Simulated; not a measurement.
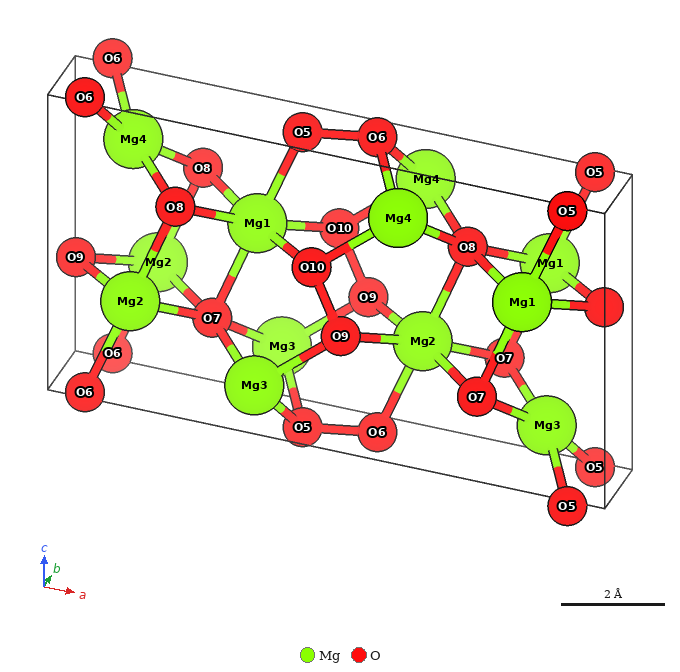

*The structure as given in the input (ball-and-stick view of the cell 2 times as large as that of the calculation, set on its symmetry axes, seen slightly off an axis; atoms are numbered from 1 in the order of the input). An atom can appear more than once, as a periodic image.*

Near neighbours in the periodic cell (some may lie outside the picture): Mg has 6 O at 2.06 to 2.14 Å; Mg has 5 O at 2.01 to 2.08 Å; O has 3 Mg at 2.01 to 2.07 Å and 1 O at 1.47 Å; O has 5 Mg at 2.08 to 2.14 Å.

# Run report: Mg2O3, geometry relaxation

- system: Mg2O3 (C2/m, 10 atoms in the cell)
- method: DFT PBEsol, scalar-relativistic, plane waves, PAW, no spin polarisation

The structure was built on a prototype by a generator; it need not be a known phase. Figures and captions count atoms from 1; the log counts them from 0 in places.

The input
```yaml
crystal:
  lattice:
    - [7.2746143535, -1.5064946275, -1.4877153563]
    - [7.2746143535, 1.5064946275, -1.4877153563]
    - [-3.0224963499, 0.0, 5.096895443]
  atoms:
    - { symbol: Mg, position: [0.1483378216, 0.1483378216, 0.9368800689] }
    - { symbol: Mg, position: [0.8516621784, 0.8516621784, 0.0631199311] }
    - { symbol: Mg, position: [0.6290121713, 0.6290121713, 0.4223701499] }
    - { symbol: Mg, position: [0.3709878287, 0.3709878287, 0.5776298501] }
    - { symbol: O, position: [0.067024062, 0.067024062, 0.1155220323] }
    - { symbol: O, position: [0.932975938, 0.932975938, 0.8844779677] }
    - { symbol: O, position: [0.2293565835, 0.2293565835, 0.7458997456] }
    - { symbol: O, position: [0.7706434165, 0.7706434165, 0.2541002544] }
    - { symbol: O, position: [0.4738721049, 0.4738721049, 0.3415617677] }
    - { symbol: O, position: [0.5261278951, 0.5261278951, 0.6584382323] }
basis:
  ecutwfc: 420
kpoints:
  mp_grid: { grid: [8, 8, 6] }
hamiltonian:
  xc: pbesol
scf:
  occupations: { method: gaussian, width: 0.02 }
output:
  forces: true
  stress: true
  eigenvalues: true
relax:
  adjacent_minimum: "off"
  f_tol: 0.005
  max_steps: 80
  cell: { stress_tol: 0.05 }
```

Machine: 4 threads of Intel Xeon @ 2.50GHz (Skylake/Cascade Lake), 64 GiB of memory available, shared host.

Launch command:
```bash
dft run input.yaml --threads 4 --pin off --max-ram 10240MiB --backend cpu --events-out ev --progress --plain --runs-dir out
```

The program's output
```
basis.fft_grid_basis auto: the FFT boxes are laid along the combinations [[1, -1, 0], [1, 0, 1], [0, 0, 1]] of the cell's own vectors, 3.013, 5.777 and 5.926 Å long. The dense box has 24×40×40 points. Along the cell's own vectors, as sized, it would have 54×54×40, 3.04 times as many. Of the 4 symmetry operations that the crystal satisfies within crystal.symmetry.tolerance (time reversal apart; of a slab, those that keep its plane) the dense box along the cell's own vectors carries 4, and the one as laid loses 2 of those. basis.fft_grid_basis: typed keeps the cell's own vectors: state it where this run's energies or levels are differenced outside the engine with another run's, or held beside a run that keeps those vectors.
Engine: dft, x86_64-unknown-linux-gnu
Pseudopotentials: kind: paw
Pseudopotential: Mg, paw, valence charge 10, recommended cutoff 420 eV (normal), Mg.paw
Pseudopotential: O, paw, valence charge 6, recommended cutoff 420 eV (normal), O.paw
Functional definition: PBEsol
  exchange = pbesol_x
  correlation = pbesol_c
Crystal: 10 atoms, lattice volume = 98.167 Å³
Basis set: ecut = 420 eV, 1891 PW (Γ), FFT grids on a1−a2, a1+a3, a3, exchange–correlation on 48×80×80 points (8 copies of the dense FFT grid, shifted against one another)
Bands: 48, of which v1, the nominal top of the filled ones, is band 38 counted from 1 (37 counted from 0)
Symmetry: 4 space group operations
Space group: C2/m (ITA 12), of the structure as read, at distance tolerance 4.6e-5 Å
k-points: 114 of 384
Non-local potential: Mg, projectors of the file, l = 0: 3, l = 1: 2, l = 2: 1
Non-local potential: O, projectors of the file, l = 0: 2, l = 1: 2, l = 2: 1
PAW form: soft (Blöchl's): semilocal exchange-correlation on the pseudo side does not see the compensation charge
PAW frozen core: Mg, regenerated for the run's functional, and the local potential with it (the file was generated under x = pbe(κ = 0.804, μ = 0.2195149727645171), c = pbe(β = 0.06672455060314922))
PAW frozen core: O, regenerated for the run's functional, and the local potential with it (the file was generated under x = pbe(κ = 0.804, μ = 0.2195149727645171), c = pbe(β = 0.06672455060314922))
PAW one-centre angular grid: Mg, 110 points (default); XC on 64 Gauss nodes
PAW one-centre angular grid: O, 110 points (default); XC on 64 Gauss nodes
Initial density: superposition of atomic densities (neutral atoms: chi_scale 0, normalization atom), corrected by the library's trained network
Initial wavefunctions: pseudopotential atomic-orbital guess
Functional: x = pbesol(κ = 0.804, μ = 0.12345679012345678), c = pbesol(β = 0.046)
SCF iter   1: F=—  HF=-11018.664596 eV  |F-HF|=—  |Δ(HF+E_count)|=         —  Δρ=1.59e-2  dr2=1.97e-1  ethr=1.77e-3  ⟨swp⟩=6.1  Hψ=22907  notcnv=0  defer=4
preconditioner: auto → Resta (q_TF=auto, 2.614 Å⁻¹)  ε∞=3.7  [insulator: Δε(μ)=2.706 eV  Ē_g=15.245 eV  σ=0.020 eV  W_gap=1.00  n_scr=30 (ndim 8)  ℏωp=24.9 eV  f_vac=0.000  D(μ)=0.00/eV (n_scr^D=0)  ε∞_Penn≈3.7]
SCF iter   2: F=—  HF=-11018.611204 eV  |F-HF|=—  |Δ(HF+E_count)|=   5.34e-2  Δρ=5.04e-3  dr2=2.42e-2  ethr=2.59e-4  ⟨swp⟩=2.2  Hψ=8233  notcnv=0  defer=575
SCF iter   3: F=—  HF=-11018.605780 eV  |F-HF|=—  |Δ(HF+E_count)|=   5.42e-3  Δρ=1.24e-3  dr2=9.35e-4  ethr=3.18e-5  ⟨swp⟩=2.0  Hψ=7512  notcnv=0  defer=575
SCF iter   4: F=—  HF=-11018.605842 eV  |F-HF|=—  |Δ(HF+E_count)|=   6.16e-5  Δρ=1.50e-4  dr2=1.90e-5  ethr=1.23e-6  ⟨swp⟩=2.0  Hψ=6920  notcnv=0  defer=575
SCF iter   5: F=—  HF=-11018.605906 eV  |F-HF|=—  |Δ(HF+E_count)|=   6.39e-5  Δρ=4.27e-5  dr2=1.39e-6  ethr=2.49e-8  ⟨swp⟩=2.9  Hψ=9140  notcnv=0  defer=575
SCF iter   6: F=-11018.605906 eV  HF=-11018.605906 eV  |F-HF|=2.94e-8  |Δ(HF+E_count)|=   7.17e-7  Δρ=7.52e-6  dr2=8.00e-8  ethr=1.32e-10  ⟨swp⟩=8.6  Hψ=28061  notcnv=0
SCF 1 converged in 6 iterations: F = -11018.605906 eV  dr2 = 8.00e-8
  greatest PAW one-centre occupation: 1.000 electrons in one spin orbital (limit 2), on the Mg atom at site 1 (counted from 0), in its partial waves of l = 0
relax step   1: F+E_penalty+E_count = -11018.60590622 eV  Δ(F+E_penalty+E_count) = +0.000e0 eV  max|allowed force component| = 7.977e-4 eV/Å  Δτ_max = 0.0000 Å  P = +0.005 GPa  Ω = 98.167 Å³  (6 SCF iters, dr2 threshold 1.00e-7 eV, accepted)
Initial density: handed on by an earlier stage of this run
Initial wavefunctions: pseudopotential atomic-orbital guess (no wavefunctions were taken with the density)
iter 1 solved again at ethr=1.12e-8 eV; its pass at ethr=3.10e-3 eV (dr2=8.51e-6 eV) is discarded
SCF iter   1: F=—  HF=-11018.605844 eV  |F-HF|=—  |Δ(HF+E_count)|=         —  Δρ=7.95e-6  dr2=8.14e-8  ethr=1.12e-8  ⟨swp⟩=3.5  Hψ=39314  notcnv=0
preconditioner: auto → Resta (q_TF=auto, 2.614 Å⁻¹)  ε∞=3.6  [insulator: Δε(μ)=2.833 eV  Ē_g=15.340 eV  σ=0.020 eV  W_gap=1.00  n_scr=30 (ndim 8)  ℏωp=24.9 eV  f_vac=0.000  D(μ)=0.00/eV (n_scr^D=0)  ε∞_Penn≈3.6]
SCF iter   2: F=—  HF=-11018.605906 eV  |F-HF|=—  |Δ(HF+E_count)|=   6.20e-5  Δρ=4.27e-6  dr2=3.12e-8  ethr=1.07e-10  ⟨swp⟩=2.0  Hψ=9800  notcnv=0
SCF iter   3: F=—  HF=-11018.605906 eV  |F-HF|=—  |Δ(HF+E_count)|=  5.69e-10  Δρ=1.55e-6  dr2=3.39e-9  ethr=4.10e-11  ⟨swp⟩=2.2  Hψ=7215  notcnv=0
SCF iter   4: F=—  HF=-11018.605906 eV  |F-HF|=—  |Δ(HF+E_count)|=  6.55e-11  Δρ=6.25e-7  dr2=1.64e-10  ethr=4.45e-12  ⟨swp⟩=2.0  Hψ=7185  notcnv=0
iter 5 did not close the SCF: its close was put off for the readings that it lacked (scf_convergence_deferred on its scf_iter line)
SCF iter   5: F=-11018.605906 eV  HF=-11018.605906 eV  |F-HF|=5.46e-12  |Δ(HF+E_count)|=  1.40e-10  Δρ=1.50e-7  dr2=1.24e-11  ethr=1.00e-12  ⟨swp⟩=1.0  Hψ=5472  notcnv=0
SCF iter   6: F=-11018.605906 eV  HF=-11018.605906 eV  |F-HF|=3.64e-12  |Δ(HF+E_count)|=  5.46e-12  Δρ=1.72e-8  dr2=2.79e-13  ethr=1.00e-12  ⟨swp⟩=2.4  Hψ=15832  notcnv=0
SCF 2 converged in 6 iterations: F = -11018.605906 eV  dr2 = 2.79e-13
relax step   2: F+E_penalty+E_count = -11018.60590625 eV  Δ(F+E_penalty+E_count) = -2.708e-8 eV  max|allowed force component| = 8.120e-4 eV/Å  Δτ_max = 0.0000 Å  P = +0.005 GPa  Ω = 98.167 Å³  stress off target by 2.83e-2 GPa  SCF on the basis re-selected at this cell (its energy is not comparable with the rows above)  (6 SCF iters)
```

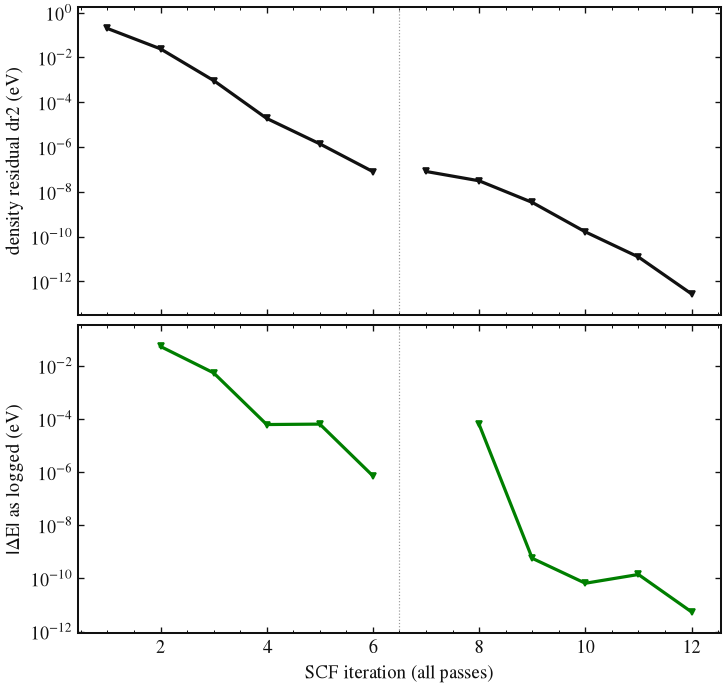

*Convergence of the self-consistent field: density residual dr2 and size of the energy change against the SCF iteration. The dotted lines part the SCF passes of the relaxation: geometry steps, rejected trials and re-solves on a re-selected basis.*

The passes take 6 and 6 iterations.

```
basis re-selected at this cell: Δ(F+E_penalty+E_count) = -2.708e-8 eV, ΔP = +0.000 GPa vs the last step (what re-selecting the basis moved, of the pressure what is left beyond the Pulay correction that the steps carried, after the strain that the cell walked since its last selection, with what the two solves' SCF thresholds leave and, on support functions, any second-order correction that the steps lacked; it is no measure of the basis error at this ecutwfc). This SCF's stress stands 2.83e-2 GPa from its target on what of the cell is left free (relax.cell.stress_tol is 5.00e-2 GPa) and its largest allowed force component is 8.12e-4 eV/Å (relax.f_tol is 5.00e-3 eV/Å): within both
SCF converged after 6 iterations
Free energy (F): -11018.605906 eV
Harris-Foulkes:  -11018.605906 eV  (|F-HF|=3.64e-12)
Internal energy: -11018.605906 eV  (E = F + TS)
E sigma→0 (E₀):  -11018.605906 eV
Fermi energy:    8.705324 eV
--- Per-component energies (eV) ---
  E_band       = -1285.722788
  E_kinetic    = 1361.503984
  E_local      = -7478.747148  (includes V_loc(G=0)·N_el)
  E_nonlocal   = 673.394344
  E_hartree    = 2594.961846
  E_xc         = -556.913709
  E_vxc        = -716.566780  (∫ρ·V_xc dr)
  E_paw        = -2035.771919  (= ΣΔE_a)
  E_vpaw       = -315.245605  (= ΣTr[D̂ρ^β])
  E_aug_tail   = 0.014730  (compensation charges beyond the density's cutoff)
  E_ewald      = -5577.495211
  E_core_change = 0.447177  (= ΣΔE_core)
  E_smearing   = -0.000000  (= −TS)
  E_closure    = -0.000000  (closes the sum)
  Σ components = -11018.605906   (vs F -11018.605906, Δ=0.00e0)
--- Forces (eV/Å), atoms counted from 1 ---
  atom   1  Mg     0.00011882    -0.00000000    -0.00028112
  atom   2  Mg    -0.00011882     0.00000000     0.00028112
  atom   3  Mg    -0.00081205    -0.00000000    -0.00024669
  atom   4  Mg     0.00081205     0.00000000     0.00024669
  atom   5  O     -0.00018153    -0.00000000     0.00018304
  atom   6  O      0.00018153     0.00000000    -0.00018304
  atom   7  O     -0.00021760     0.00000000     0.00023764
  atom   8  O      0.00021760    -0.00000000    -0.00023764
  atom   9  O     -0.00063932    -0.00000000     0.00044814
  atom  10  O      0.00063932     0.00000000    -0.00044814
  max |Σ_I F_I| component: 1.08e-19 eV/Å
--- Stress (GPa, compression-positive) ---
        0.017720      -0.000000      -0.014986
       -0.000000      -0.008898       0.000000
       -0.014986       0.000000       0.007151
  P = ⅓ Tr σ = 0.0053 GPa (0.053 kbar)
--- Band table (eV; the first three rows and the last of 114) ---
  k-point 0: bands = ["-65.4850", "-65.4845", "-65.2655", "-65.2627", "-32.4958", "-32.4889", "-32.4255", "-32.4239", "-32.3871", "-32.3862", "-32.2297", "-32.2257", "-32.2220", "-32.2066", "-32.1994", "-32.1992", "-14.0907", "-13.5606", "-9.4541", "-9.0509", "-7.8495", "-7.5982", "0.7287", "0.9800", "1.3583", "2.6148", "3.4441", "3.4742", "4.0683", "4.7021", "5.2343", "5.7621", "6.0158", "6.2007", "6.3091", "6.7788", "7.1390", "7.2804", "11.3696", "11.4202", "11.7032", "14.2426", "15.6614", "15.9119", "17.1589", "17.4145", "18.0184", "18.6302"]
  k-point 1: bands = ["-65.4850", "-65.4845", "-65.2655", "-65.2627", "-32.4957", "-32.4888", "-32.4259", "-32.4231", "-32.3872", "-32.3861", "-32.2299", "-32.2262", "-32.2218", "-32.2066", "-32.1994", "-32.1993", "-14.0569", "-13.5954", "-9.4789", "-9.0658", "-7.7819", "-7.6195", "0.7207", "0.9003", "1.5240", "2.4516", "3.4777", "3.7586", "4.0164", "4.6545", "5.3284", "5.6973", "5.7871", "6.1841", "6.2126", "6.8709", "7.1560", "7.2770", "10.7079", "11.5105", "12.4079", "14.4663", "15.3885", "15.9106", "16.9845", "17.4244", "18.2407", "18.7527"]
  k-point 2: bands = ["-65.4849", "-65.4846", "-65.2655", "-65.2627", "-32.4956", "-32.4887", "-32.4255", "-32.4225", "-32.3873", "-32.3860", "-32.2304", "-32.2273", "-32.2214", "-32.2067", "-32.1995", "-32.1993", "-13.9704", "-13.6829", "-9.4863", "-9.1545", "-7.6778", "-7.6065", "0.4832", "0.8937", "1.7501", "2.6985", "3.5750", "3.8839", "3.9091", "4.8242", "5.0436", "5.4060", "5.8437", "6.0942", "6.1466", "6.7387", "7.1901", "7.2682", "10.5928", "11.2917", "13.3029", "14.6581", "15.0471", "15.7923", "16.9473", "17.5201", "18.3349", "19.2767"]
  k-point 113: bands = ["-65.4850", "-65.4845", "-65.2656", "-65.2627", "-32.4945", "-32.4897", "-32.4256", "-32.4230", "-32.3871", "-32.3862", "-32.2301", "-32.2267", "-32.2220", "-32.2066", "-32.1994", "-32.1992", "-13.9092", "-13.7694", "-9.3898", "-9.1200", "-7.7124", "-7.6670", "0.4701", "0.7769", "1.4867", "2.7364", "3.7263", "3.7329", "4.2284", "4.7988", "5.0438", "5.3629", "5.8663", "6.0709", "6.4022", "6.7681", "7.2438", "7.2636", "11.0556", "11.3365", "13.0643", "13.1796", "15.9827", "16.1000", "16.8340", "17.5692", "17.7414", "19.0990"]
--- Relaxed structure (1 steps of the walk, 1 accepted, 1 SCFs on fresh bases) ---
  F+E_penalty+E_count = -11018.60590625 eV   max|allowed force component| = 8.120e-4 eV/Å   (the final SCF, on the basis selected at the relaxed cell)
  cell:  # Å, volume = 98.1672 Å³
    - [7.2746143535, -1.5064946275, -1.4877153563]
    - [7.2746143535, 1.5064946275, -1.4877153563]
    - [-3.0224963499, 0.0, 5.096895443]
  atoms:
    - { symbol: Mg, position: [0.14833782160000003, 0.14833782160000003, 0.9368800689] }
    - { symbol: Mg, position: [0.8516621784, 0.8516621784, 0.06311993110000003] }
    - { symbol: Mg, position: [0.6290121713, 0.6290121713, 0.4223701499000001] }
    - { symbol: Mg, position: [0.3709878287, 0.3709878287, 0.5776298501000001] }
    - { symbol: O, position: [0.06702406200000001, 0.06702406200000001, 0.11552203230000001] }
    - { symbol: O, position: [0.9329759380000001, 0.9329759380000001, 0.8844779677000001] }
    - { symbol: O, position: [0.22935658350000002, 0.22935658350000002, 0.7458997456] }
    - { symbol: O, position: [0.7706434165000001, 0.7706434165000001, 0.2541002544000001] }
    - { symbol: O, position: [0.4738721049, 0.4738721049, 0.3415617677000001] }
    - { symbol: O, position: [0.5261278951, 0.5261278951, 0.6584382323] }
```

Trajectory as extended XYZ (Å, eV, eV/Å), 2 frames, from step=1 to step=2
```
10
Lattice="7.2746 -1.5065 -1.4877 7.2746 1.5065 -1.4877 -3.0225 0.0000 5.0969" Properties=species:S:1:pos:R:3:forces:R:3 step=1 energy=-11018.60591 pressure_GPa=0.00
Mg   -0.6735    0.0000    4.3338    0.0001   0.0000  -0.0002
Mg   12.2002    0.0000   -2.2123   -0.0001   0.0000   0.0002
Mg    7.8750    0.0000    0.2812   -0.0008   0.0000  -0.0003
Mg    3.6517    0.0000    1.8403    0.0008   0.0000   0.0003
O     0.6260    0.0000    0.3894   -0.0003   0.0000   0.0001
O    10.9007    0.0000    1.7321    0.0003   0.0000  -0.0001
O     1.0825    0.0000    3.1193   -0.0002   0.0000   0.0002
O    10.4443    0.0000   -0.9979    0.0002   0.0000  -0.0002
O     5.8621    0.0000    0.3309   -0.0007   0.0000   0.0005
O     5.6646    0.0000    1.7905    0.0007   0.0000  -0.0005
10
Lattice="7.2746 -1.5065 -1.4877 7.2746 1.5065 -1.4877 -3.0225 0.0000 5.0969" Properties=species:S:1:pos:R:3:forces:R:3 step=2 energy=-11018.60591 pressure_GPa=0.01
Mg   -0.6735    0.0000    4.3338    0.0001   0.0000  -0.0003
Mg   12.2002    0.0000   -2.2123   -0.0001   0.0000   0.0003
Mg    7.8750    0.0000    0.2812   -0.0008   0.0000  -0.0002
Mg    3.6517    0.0000    1.8403    0.0008   0.0000   0.0002
O     0.6260    0.0000    0.3894   -0.0002   0.0000   0.0002
O    10.9007    0.0000    1.7321    0.0002   0.0000  -0.0002
O     1.0825    0.0000    3.1193   -0.0002   0.0000   0.0002
O    10.4443    0.0000   -0.9979    0.0002   0.0000  -0.0002
O     5.8621    0.0000    0.3309   -0.0006   0.0000   0.0004
O     5.6646    0.0000    1.7905    0.0006   0.0000  -0.0004
```

Results in brief

| quantity | value |
| --- | --- |
| outcome | converged |
| space group (tolerance 0.01 Å) | C2/m (12) |
| electrons treated | 76 |
| free energy | −11018.6059 eV |
| Fermi energy | 8.705 eV |
| gap on the k-point mesh | 2.83 eV |
| pressure | 0.01 GPa |
| final volume | 98.17 Å³ |
| largest force (length of the vector) at the end | 0.001 eV/Å |
| final cell | a = 7.576 Å, b = 7.576 Å, c = 5.926 Å, α = 131.20°, β = 131.20°, γ = 22.94° |
| wall time | 16 s (CPU time 57 s) |
| peak memory | 0.71 GiB |
